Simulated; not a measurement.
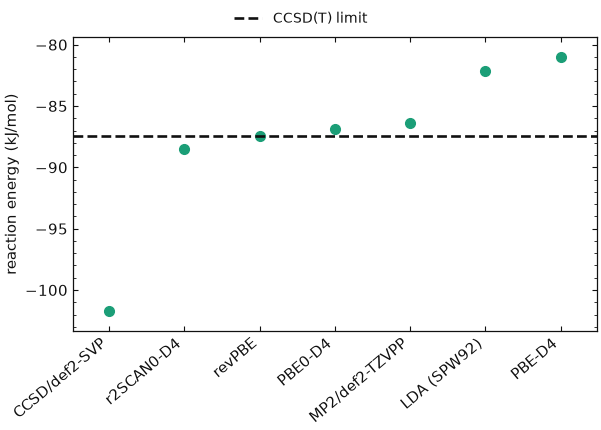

Electronic reaction energy of C₂H₅BClF (BC(F)CCl) + H₂ ([H][H]) → C₂H₆BF (BC(C)F) + HCl (Cl) (SMILES in brackets) at several levels (functionals in def2-TZVPP unless a basis is named), isolated molecules at PBE0-D4 triple-zeta geometries, minima by their frequencies, no zero-point or thermal terms. The line is frozen-core CCSD(T) at the basis limit (MP2 extrapolated from triple and quadruple zeta, plus CCSD(T) less MP2 in a smaller set). No dispersion term is added to revPBE. The distance of CCSD/def2-SVP and MP2/def2-TZVPP to the limit includes basis error.

What do zero-point energy and temperature add?

Answer. Zero-point change 13.5 kJ/mol; at 298.15 K and 1 bar the CCSD(T) limit plus thermal terms gives an enthalpy of reaction of −75.8 and a free energy of −84.4 kJ/mol (harmonic PBE0-D4 modes, ideal gas).

What range do the values span, the line included?

Answer. From −101.7 kJ/mol (CCSD/def2-SVP) to −81.0 kJ/mol (PBE-D4).

Caveats: one conformer of each flexible molecule.
